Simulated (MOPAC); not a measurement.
**C4H6Cl4N2Sn (SMILES CC#[N]->[Sn]([Cl])([Cl])([Cl])([Cl])<-[N]#CC): a chain of runs**

Aim: the vertical excitations (AM1(2 orbitals)), then the excited states (AM1(4 orbitals)), then the vertical excitations (AM1(6 orbitals)), then the excited states (AM1(8 orbitals)), then the vertical excitations (AM1(10 orbitals)) of C4H6Cl4N2Sn. The setting varied is the active orbitals. 

Program for the calculation: MOPAC 23.2.5.

### Step 1. The molecule

C4H6Cl4N2Sn has 17 atoms, charge 0, and is taken as a singlet. As SMILES, `CC#[N]->[Sn]([Cl])([Cl])([Cl])([Cl])<-[N]#CC`. The shape comes from GFN1-xTB, which is rough for such elements, and wasn't checked as a minimum.

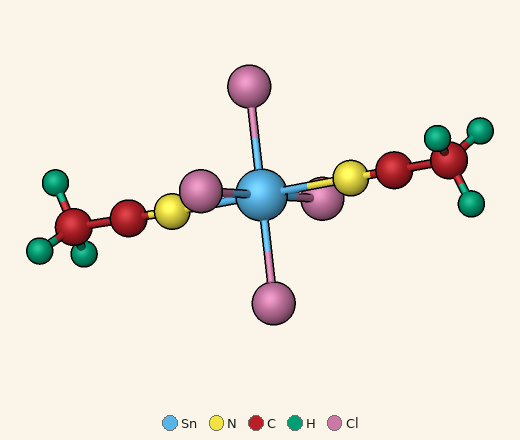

Viewed from a chosen angle; tin blue, nitrogen yellow, carbon red, hydrogen teal, chlorine pink.

### Step 2. The vertical excitations at AM1(2 orbitals) (active occupied 1, ci CIS, root 1) (run 1)

File run.mop:

```
AM1 CIS MECI 1SCF C.I.=(2,1) AUX(PRECISION=6) THREADS=1
trans-Sn(NCMe)2Cl4

Sn 0.017090 1 0.000150 1 0.000340 1
N 0.022050 1 -0.010500 1 2.366970 1
C -0.001040 1 -0.007700 1 3.510410 1
C -0.027560 1 -0.005240 1 4.953530 1
H 0.478320 1 0.884240 1 5.330050 1
H 0.479180 1 -0.893080 1 5.332590 1
H -1.060330 1 -0.005620 1 5.303310 1
N 0.004130 1 0.013910 1 -2.366560 1
C 0.004200 1 0.009830 1 -3.510140 1
C 0.004040 1 0.005080 1 -4.953560 1
H -0.620350 1 -0.810430 1 -5.319440 1
H 1.021400 1 -0.129950 1 -5.321810 1
H -0.389120 1 0.951690 1 -5.325390 1
Cl 2.421590 1 -0.001290 1 -0.010050 1
Cl -2.388070 1 -0.001060 1 0.014570 1
Cl 0.017470 1 2.404940 1 0.011870 1
Cl 0.017010 1 -2.404960 1 -0.016690 1
```

Launch:

```console
$ mopac run.mop
```

run.out:

```text
MOPAC v23.2.5
AM1 CALCULATION RESULTS
[...]
           Empirical Formula: C4 H6 N2 Sn Cl4  =    17 atoms
      MOLECULAR POINT GROUP   :   C1
[...]
     SCF FIELD WAS ACHIEVED
[...]
          FINAL HEAT OF FORMATION =       -103.17540 KCAL/MOL =    -431.68587 KJ/MOL
          COSMO AREA              =        254.92 SQUARE ANGSTROMS
          COSMO VOLUME            =        273.77 CUBIC ANGSTROMS
          IONIZATION POTENTIAL    =         10.336382 EV          STATE:   1 SINGLET A
          HOMO LUMO ENERGIES (EV) =        -10.336 -1.935
          NO. OF FILLED LEVELS    =         32
          MOLECULAR WEIGHT        =        342.6068         POINT GROUP:  C1
[...]
                             CARTESIAN COORDINATES
   1   Sn        0.017090000     0.000150000     0.000340000
   2    N        0.022050000    -0.010500000     2.366970000
   3    C       -0.001040000    -0.007700000     3.510410000
   4    C       -0.027560000    -0.005240000     4.953530000
   5    H        0.478320000     0.884240000     5.330050000
   6    H        0.479180000    -0.893080000     5.332590000
   7    H       -1.060330000    -0.005620000     5.303310000
   8    N        0.004130000     0.013910000    -2.366560000
   9    C        0.004200000     0.009830000    -3.510140000
  10    C        0.004040000     0.005080000    -4.953560000
  11    H       -0.620350000    -0.810430000    -5.319440000
  12    H        1.021400000    -0.129950000    -5.321810000
  13    H       -0.389120000     0.951690000    -5.325390000
[...]
              NET ATOMIC CHARGES AND DIPOLE CONTRIBUTIONS
  ATOM NO.   TYPE          CHARGE      No. of ELECS.   s-Pop       p-Pop
    1         Sn           1.889686        2.1103     1.05019     1.06012
    2          N          -0.152702        5.1527     1.70598     3.44672
    3          C           0.046901        3.9531     1.26910     2.68400
    4          C          -0.144293        4.1443     1.19100     2.95329
    5          H           0.130421        0.8696     0.86958
    6          H           0.130236        0.8698     0.86976
    7          H           0.130673        0.8693     0.86933
    8          N          -0.152599        5.1526     1.70599     3.44661
    9          C           0.046824        3.9532     1.26906     2.68411
   10          C          -0.144285        4.1443     1.19099     2.95329
   11          H           0.130422        0.8696     0.86958
   12          H           0.130484        0.8695     0.86952
[...]
 DIPOLE           X         Y         Z       TOTAL
 POINT-CHG.    -0.073     0.004     0.006     0.073
 HYBRID        -0.007     0.001    -0.000     0.007
 SUM           -0.080     0.005     0.005     0.080
[...]
 * JOB ENDED NORMALLY *
[...]
```

It took 0.06 s on 1 thread of Arm Neoverse N1, shared host.

The roots found:

```csv
excited state,energy (eV),label
1,3.048,triplet
2,4.433,singlet
```

### Step 3. The vertical excitations at AM1(4 orbitals) (active occupied 2, ci CIS, root 1) (run 2)

Edit run.mop of step 2 so:

```diff
@@ -1,4 +1,4 @@
-AM1 CIS MECI 1SCF C.I.=(2,1) AUX(PRECISION=6) THREADS=1
-trans-Sn(NCMe)2Cl4
-
+MECI C.I.=(4,2) 1SCF CIS AM1 AUX(PRECISION=6) T=10M THREADS=1
+AM1 excited
+CC#[N]->[Sn]([Cl])([Cl])([Cl])([Cl])<-[N]#CC
 Sn 0.017090 1 0.000150 1 0.000340 1
```

Launch:

```console
$ mopac run.mop
```

run.out:

```text
MOPAC v23.2.5
AM1 CALCULATION RESULTS

 *  AM1        - The AM1 Hamiltonian to be used
 *  CIS        - C.I. USES 1 ELECTRON EXCITATIONS ONLY
 *  C.I.=(N,M) - 2 DOUBLY FILLED LEVELS USED IN A C.I. INVOLVING 4 M.O.'S
 *  1SCF       - DO 1 SCF AND THEN STOP
 *  THREADS=1  - MULTI-THREADING NOT USED
 *  AUX        - OUTPUT AUXILIARY INFORMATION
 *  MECI       - M.E.C.I. WORKING TO BE PRINTED
MECI C.I.=(4,2) 1SCF CIS AM1 AUX(PRECISION=6) T=10M THREADS=1
 AM1 excited
 CC#[N]->[Sn]([Cl])([Cl])([Cl])([Cl])<-[N]#CC
   ATOM   CHEMICAL          X               Y               Z
  NUMBER   SYMBOL      (ANGSTROMS)     (ANGSTROMS)     (ANGSTROMS)

     1      Sn          0.01709000  *   0.00015000  *   0.00034000  *
     2       N          0.02205000  *  -0.01050000  *   2.36697000  *
     3       C         -0.00104000  *  -0.00770000  *   3.51041000  *
     4       C         -0.02756000  *  -0.00524000  *   4.95353000  *
     5       H          0.47832000  *   0.88424000  *   5.33005000  *
     6       H          0.47918000  *  -0.89308000  *   5.33259000  *
     7       H         -1.06033000  *  -0.00562000  *   5.30331000  *
     8       N          0.00413000  *   0.01391000  *  -2.36656000  *
     9       C          0.00420000  *   0.00983000  *  -3.51014000  *
    10       C          0.00404000  *   0.00508000  *  -4.95356000  *
    11       H         -0.62035000  *  -0.81043000  *  -5.31944000  *
    12       H          1.02140000  *  -0.12995000  *  -5.32181000  *
    13       H         -0.38912000  *   0.95169000  *  -5.32539000  *
    14      Cl          2.42159000  *  -0.00129000  *  -0.01005000  *
    15      Cl         -2.38807000  *  -0.00106000  *   0.01457000  *
    16      Cl          0.01747000  *   2.40494000  *   0.01187000  *
    17      Cl          0.01701000  *  -2.40496000  *  -0.01669000  *

          CARTESIAN COORDINATES

    NO.       ATOM           X           Y           Z

     1        Sn          0.0171      0.0002      0.0003
     2         N          0.0221     -0.0105      2.3670
     3         C         -0.0010     -0.0077      3.5104
     4         C         -0.0276     -0.0052      4.9535
     5         H          0.4783      0.8842      5.3300
     6         H          0.4792     -0.8931      5.3326
     7         H         -1.0603     -0.0056      5.3033
     8         N          0.0041      0.0139     -2.3666
     9         C          0.0042      0.0098     -3.5101
    10         C          0.0040      0.0051     -4.9536
    11         H         -0.6204     -0.8104     -5.3194
    12         H          1.0214     -0.1300     -5.3218
    13         H         -0.3891      0.9517     -5.3254
    14        Cl          2.4216     -0.0013     -0.0100
    15        Cl         -2.3881     -0.0011      0.0146
    16        Cl          0.0175      2.4049      0.0119
    17        Cl          0.0170     -2.4050     -0.0167

           Empirical Formula: C4 H6 N2 Sn Cl4  =    17 atoms

      MOLECULAR POINT GROUP   :   C1

      RHF CALCULATION, NO. OF DOUBLY OCCUPIED LEVELS = 32

          DEGENERATE ENERGY LEVELS DETECTED IN MECI
          SOME OF THESE LEVELS WOULD BE TREATED BY MECI,
          WHILE OTHERS WOULD NOT.  THIS WOULD RESULT IN
          NON-REPRODUCIBLE ELECTRONIC ENERGIES.

  EIGENVALUES OF ACTIVE SPACE
  -10.4499  -10.3364   -1.9345    0.2230

  EIGENVALUES BELOW ACTIVE SPACE
  -11.1790  -10.8898  -10.8894  -10.8417  -10.5870  -10.5869

  EIGENVALUES ABOVE ACTIVE SPACE
    0.2231    0.3142    0.3142    1.4692    1.8994

          JOB STOPPED. TO CONTINUE, SPECIFY "GEO-OK".

 *                                                                            *
 *     Error and normal termination messages reported in this calculation     *
 *                                                                            *
 * JOB STOPPED. TO CONTINUE, SPECIFY "GEO-OK".                                *
 * JOB ENDED NORMALLY                                                         *
 *                                                                            *

 TOTAL JOB TIME:             0.05 SECONDS

 == MOPAC DONE ==
```

Run time: 0.06 s. Hardware: 1 thread of Arm Neoverse N1, shared host.

The job stopped with an error part of the way.

### Step 4. The vertical excitations at AM1(6 orbitals) (active occupied 3, ci CIS, root 1) (run 3)

Edit run.mop of step 3 so:

```diff
@@ -1,3 +1,3 @@
-MECI C.I.=(4,2) 1SCF CIS AM1 AUX(PRECISION=6) T=10M THREADS=1
-AM1 excited
+AM1 C.I.=(6,3) MECI CHARGE=0 1SCF CIS AUX(PRECISION=6) THREADS=1
+trans-Sn(NCMe)2Cl4, AM1
 CC#[N]->[Sn]([Cl])([Cl])([Cl])([Cl])<-[N]#CC
```

Launch:

```console
$ mopac run.mop
```

run.out:

```text
MOPAC v23.2.5
AM1 CALCULATION RESULTS

 *  AM1        - The AM1 Hamiltonian to be used
 *  CIS        - C.I. USES 1 ELECTRON EXCITATIONS ONLY
 *
 *
 *
 *                 CHARGE ON SYSTEM = 0
 *
 *
 *
 *  C.I.=(N,M) - 3 DOUBLY FILLED LEVELS USED IN A C.I. INVOLVING 6 M.O.'S
 *  1SCF       - DO 1 SCF AND THEN STOP
 *  THREADS=1  - MULTI-THREADING NOT USED
 *  AUX        - OUTPUT AUXILIARY INFORMATION
 *  MECI       - M.E.C.I. WORKING TO BE PRINTED
AM1 C.I.=(6,3) MECI CHARGE=0 1SCF CIS AUX(PRECISION=6) THREADS=1
 trans-Sn(NCMe)2Cl4, AM1
 CC#[N]->[Sn]([Cl])([Cl])([Cl])([Cl])<-[N]#CC
   ATOM   CHEMICAL          X               Y               Z
  NUMBER   SYMBOL      (ANGSTROMS)     (ANGSTROMS)     (ANGSTROMS)

     1      Sn          0.01709000  *   0.00015000  *   0.00034000  *
     2       N          0.02205000  *  -0.01050000  *   2.36697000  *
     3       C         -0.00104000  *  -0.00770000  *   3.51041000  *
     4       C         -0.02756000  *  -0.00524000  *   4.95353000  *
     5       H          0.47832000  *   0.88424000  *   5.33005000  *
     6       H          0.47918000  *  -0.89308000  *   5.33259000  *
     7       H         -1.06033000  *  -0.00562000  *   5.30331000  *
     8       N          0.00413000  *   0.01391000  *  -2.36656000  *
     9       C          0.00420000  *   0.00983000  *  -3.51014000  *
    10       C          0.00404000  *   0.00508000  *  -4.95356000  *
    11       H         -0.62035000  *  -0.81043000  *  -5.31944000  *
    12       H          1.02140000  *  -0.12995000  *  -5.32181000  *
    13       H         -0.38912000  *   0.95169000  *  -5.32539000  *
    14      Cl          2.42159000  *  -0.00129000  *  -0.01005000  *
    15      Cl         -2.38807000  *  -0.00106000  *   0.01457000  *
    16      Cl          0.01747000  *   2.40494000  *   0.01187000  *
    17      Cl          0.01701000  *  -2.40496000  *  -0.01669000  *

          CARTESIAN COORDINATES

    NO.       ATOM           X           Y           Z

     1        Sn          0.0171      0.0002      0.0003
     2         N          0.0221     -0.0105      2.3670
     3         C         -0.0010     -0.0077      3.5104
     4         C         -0.0276     -0.0052      4.9535
     5         H          0.4783      0.8842      5.3300
     6         H          0.4792     -0.8931      5.3326
     7         H         -1.0603     -0.0056      5.3033
     8         N          0.0041      0.0139     -2.3666
     9         C          0.0042      0.0098     -3.5101
    10         C          0.0040      0.0051     -4.9536
    11         H         -0.6204     -0.8104     -5.3194
    12         H          1.0214     -0.1300     -5.3218
    13         H         -0.3891      0.9517     -5.3254
    14        Cl          2.4216     -0.0013     -0.0100
    15        Cl         -2.3881     -0.0011      0.0146
    16        Cl          0.0175      2.4049      0.0119
    17        Cl          0.0170     -2.4050     -0.0167

           Empirical Formula: C4 H6 N2 Sn Cl4  =    17 atoms

      MOLECULAR POINT GROUP   :   C1

      RHF CALCULATION, NO. OF DOUBLY OCCUPIED LEVELS = 32

          DEGENERATE ENERGY LEVELS DETECTED IN MECI
          SOME OF THESE LEVELS WOULD BE TREATED BY MECI,
          WHILE OTHERS WOULD NOT.  THIS WOULD RESULT IN
          NON-REPRODUCIBLE ELECTRONIC ENERGIES.

  EIGENVALUES OF ACTIVE SPACE
  -10.5869  -10.4499  -10.3364   -1.9345    0.2230    0.2231

  EIGENVALUES BELOW ACTIVE SPACE
  -11.4310  -11.1790  -10.8898  -10.8894  -10.8417  -10.5870

  EIGENVALUES ABOVE ACTIVE SPACE
    0.3142    0.3142    1.4692    1.8994    3.1192

          JOB STOPPED. TO CONTINUE, SPECIFY "GEO-OK".

 *                                                                            *
 *     Error and normal termination messages reported in this calculation     *
 *                                                                            *
 * JOB STOPPED. TO CONTINUE, SPECIFY "GEO-OK".                                *
 * JOB ENDED NORMALLY                                                         *
 *                                                                            *

 TOTAL JOB TIME:             0.03 SECONDS

 == MOPAC DONE ==
```

Run time: 0.04 s. Hardware: 1 thread of Arm Neoverse N1, shared host.

The program broke off before the end.

Run 4 isn't shown in full; the table further down has it.

### Step 5. The vertical excitations at AM1(10 orbitals) (active occupied 5, ci CIS, root 1) (run 5)

Edit run.mop of step 4 so:

```diff
@@ -1,2 +1,2 @@
-AM1 C.I.=(6,3) MECI CHARGE=0 1SCF CIS AUX(PRECISION=6) THREADS=1
+AM1 CIS MECI C.I.=(10,5) 1SCF AUX(PRECISION=6) T=10M THREADS=1
 trans-Sn(NCMe)2Cl4, AM1
```

Launch:

```console
$ mopac run.mop
```

run.out:

```text
MOPAC v23.2.5
AM1 CALCULATION RESULTS
[...]
           Empirical Formula: C4 H6 N2 Sn Cl4  =    17 atoms
      MOLECULAR POINT GROUP   :   C1
[...]
     SCF FIELD WAS ACHIEVED
[...]
          FINAL HEAT OF FORMATION =       -103.17540 KCAL/MOL =    -431.68587 KJ/MOL
          COSMO AREA              =        254.92 SQUARE ANGSTROMS
          COSMO VOLUME            =        273.77 CUBIC ANGSTROMS
          IONIZATION POTENTIAL    =         10.336382 EV          STATE:   1 SINGLET A
          HOMO LUMO ENERGIES (EV) =        -10.336 -1.935
          NO. OF FILLED LEVELS    =         32
          MOLECULAR WEIGHT        =        342.6068         POINT GROUP:  C1
[...]
                             CARTESIAN COORDINATES
   1   Sn        0.017090000     0.000150000     0.000340000
   2    N        0.022050000    -0.010500000     2.366970000
   3    C       -0.001040000    -0.007700000     3.510410000
   4    C       -0.027560000    -0.005240000     4.953530000
   5    H        0.478320000     0.884240000     5.330050000
   6    H        0.479180000    -0.893080000     5.332590000
   7    H       -1.060330000    -0.005620000     5.303310000
   8    N        0.004130000     0.013910000    -2.366560000
   9    C        0.004200000     0.009830000    -3.510140000
  10    C        0.004040000     0.005080000    -4.953560000
  11    H       -0.620350000    -0.810430000    -5.319440000
  12    H        1.021400000    -0.129950000    -5.321810000
  13    H       -0.389120000     0.951690000    -5.325390000
[...]
              NET ATOMIC CHARGES AND DIPOLE CONTRIBUTIONS
  ATOM NO.   TYPE          CHARGE      No. of ELECS.   s-Pop       p-Pop
    1         Sn           1.889686        2.1103     1.05019     1.06012
    2          N          -0.152702        5.1527     1.70598     3.44672
    3          C           0.046901        3.9531     1.26910     2.68400
    4          C          -0.144293        4.1443     1.19100     2.95329
    5          H           0.130421        0.8696     0.86958
    6          H           0.130236        0.8698     0.86976
    7          H           0.130673        0.8693     0.86933
    8          N          -0.152599        5.1526     1.70599     3.44661
    9          C           0.046824        3.9532     1.26906     2.68411
   10          C          -0.144285        4.1443     1.19099     2.95329
   11          H           0.130422        0.8696     0.86958
   12          H           0.130484        0.8695     0.86952
[...]
 DIPOLE           X         Y         Z       TOTAL
 POINT-CHG.    -0.073     0.004     0.006     0.073
 HYBRID        -0.007     0.001    -0.000     0.007
 SUM           -0.080     0.005     0.005     0.080
[...]
 * JOB ENDED NORMALLY *
[...]
```

It took 0.08 s on 1 thread of Arm Neoverse N1, shared host.

The roots found:

```csv
excited state,energy (eV),label
1,3.040,triplet
2,3.419,triplet
3,3.507,triplet
4,3.507,triplet
5,3.581,singlet
6,3.844,triplet
7,3.950,singlet
8,3.950,singlet
9,4.007,singlet
10,4.433,singlet
11,6.976,triplet
12,6.976,triplet
13,7.006,singlet
14,7.007,singlet
15,7.104,triplet
16,7.104,singlet
17,7.104,triplet
18,7.105,singlet
19,7.144,triplet
20,7.145,triplet
```

### Step 6. The series

```csv
run,level,active occupied,heat of formation (kcal/mol),wall time
1,"AM1(2 orbitals) (active occupied 1, ci CIS, root 1)",1,-103.18,0.06 s
2,"AM1(4 orbitals) (active occupied 2, ci CIS, root 1)",2,refused,0.06 s
3,"AM1(6 orbitals) (active occupied 3, ci CIS, root 1)",3,refused,0.04 s
4,"AM1(8 orbitals) (active occupied 4, ci CIS, root 1)",4,refused,0.04 s
5,"AM1(10 orbitals) (active occupied 5, ci CIS, root 1)",5,-103.18,0.08 s
```

### Step 7. Results

| quantity | value |
| --- | --- |
| run 5, AM1(10 orbitals): dipole moment | 0.08 D |
| run 5, AM1(10 orbitals): HOMO energy | -10.34 eV |
| run 5, AM1(10 orbitals): LUMO energy | -1.94 eV |
| run 5, AM1(10 orbitals): HOMO–LUMO gap | 8.40 eV |
| run 5, AM1(10 orbitals): heat of formation | -103.2 kcal/mol |
| run 5, AM1(10 orbitals): lowest excitation energy within this active space | 3.04 eV |

All runs together took 0.28 s, the longest 0.08 s. 3 of the 5 runs did not end normally.
